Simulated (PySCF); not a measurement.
**CS (carbon monosulfide): FCI/STO-3G**

What is the energy change on altering one bond length of CS (carbon monosulfide) at FCI/STO-3G? 

The results are computed with PySCF 2.14.0.

22 further runs of the same task are left out: 13 that didn't finish, 9 set aside as unsound or not needed.

## Step 1: The system as given

CS has 2 atoms, charge 0, and is taken as a singlet. As SMILES, `[C-]#[S+]`. The bond length is the measured one.

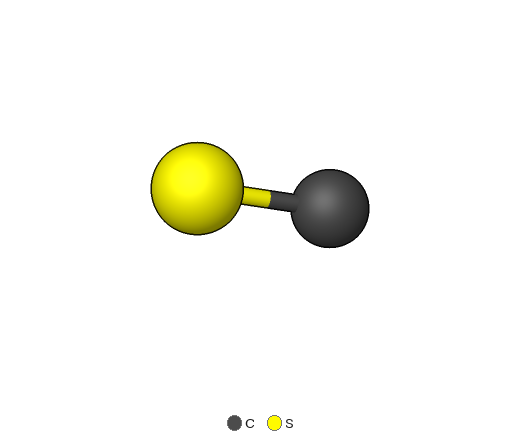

Viewed from a chosen angle; carbon dark grey, sulfur yellow.

## Step 2: The energy at FCI/STO-3G

run.py

```python
from pyscf import gto, scf, mcscf

mol = gto.Mole()
mol.atom = 'C 0.000000 0.000000 0.000000; S 0.000000 0.000000 1.534941'
mol.max_memory = 1860
mol.charge = 0
mol.spin = 0
mol.verbose = 3
mol.basis = 'sto-3g'
mol.build()

mf = scf.RHF(mol)
mf.conv_tol = 1e-10
mf.kernel()
if not mf.converged:
    mf = mf.newton().run(mf.mo_coeff, mf.mo_occ)

cas = mcscf.CASCI(mf, mf.mo_coeff.shape[-1] - 6, (mol.nelec[0] - 6, mol.nelec[1] - 6))  # full CI above the frozen core
cas.fix_spin_(ss=0.0)
cas.kernel()
e_tot = cas.e_tot
print(f'total energy: {e_tot:.8f} hartree')
```

Run with:

```
OMP_NUM_THREADS=1 python run.py
```

The program printed:

```text
converged SCF energy = -430.47130381398
CASCI E = -430.604629756362  E(CI) = -23.4803984362463  S^2 = 0.0000000
total energy: -430.60462976 hartree
```

Run time: 0.82 s. Hardware: 1 thread of Arm Neoverse V1, shared host; peak memory 0.12 GiB.

## Step 3: The distorted shape at the same level

mol.xyz

```xyz
2
CS
C      0.000000     0.000000    -0.767459
S      0.000000     0.000000     1.534941
```

job.py

```python
from pyscf import gto, scf, mcscf

mol = gto.M(
    atom='mol.xyz',
    verbose=3,
    basis='sto-3g',
    max_memory=1860,
)

mf = scf.RHF(mol)
mf.conv_tol = 1e-10
mf.kernel()
if not mf.converged:
    mf = mf.newton().run(mf.mo_coeff, mf.mo_occ)

cas = mcscf.CASCI(mf, mf.mo_coeff.shape[-1] - 6, (mol.nelec[0] - 6, mol.nelec[1] - 6))  # full CI above the frozen core
cas.fix_spin_(ss=0.0)
cas.kernel()
e_final = cas.e_tot
print(f'total energy: {e_final:.8f} hartree')
```

Run with:

```
OMP_NUM_THREADS=1 python job.py
```

The program printed:

```text
converged SCF energy = -430.202688035765
CASCI E = -430.432275447125  E(CI) = -20.5551758095518  S^2 = 0.0000000
total energy: -430.43227545 hartree
```

Run time: 0.98 s. Hardware: 1 thread of Arm Neoverse V1, shared host; peak memory 0.12 GiB.

## Step 4: Results

Level: FCI/STO-3G, 6 core orbitals frozen.

```
                                                         quantity          value
                                        first shape: total energy  -430.60463 Eh
                first shape: dipole moment (Hartree–Fock density)         0.93 D
                 first shape: HOMO energy (Hartree–Fock orbitals)       -9.27 eV
                 first shape: LUMO energy (Hartree–Fock orbitals)        6.84 eV
               first shape: HOMO–LUMO gap (Hartree–Fock orbitals)       16.11 eV
         first shape: correlation energy (6 core orbitals frozen)     -133.3 mEh
                                    distorted shape: total energy  -430.43228 Eh
            distorted shape: dipole moment (Hartree–Fock density)         1.94 D
             distorted shape: HOMO energy (Hartree–Fock orbitals)       -5.24 eV
             distorted shape: LUMO energy (Hartree–Fock orbitals)        4.64 eV
           distorted shape: HOMO–LUMO gap (Hartree–Fock orbitals)        9.87 eV
     distorted shape: correlation energy (6 core orbitals frozen)     -229.6 mEh
energy change with the C1–S2 bond stretched from 1.535 to 2.302 Å       4.690 eV
```

In words: With the C1–S2 bond stretched from 1.535 to 2.302 Å the energy rises by 4.69 eV (108 kcal/mol). The first shape isn't relaxed at this level, so the change isn't measured from a minimum. The minimal basis adds a large error of its own.
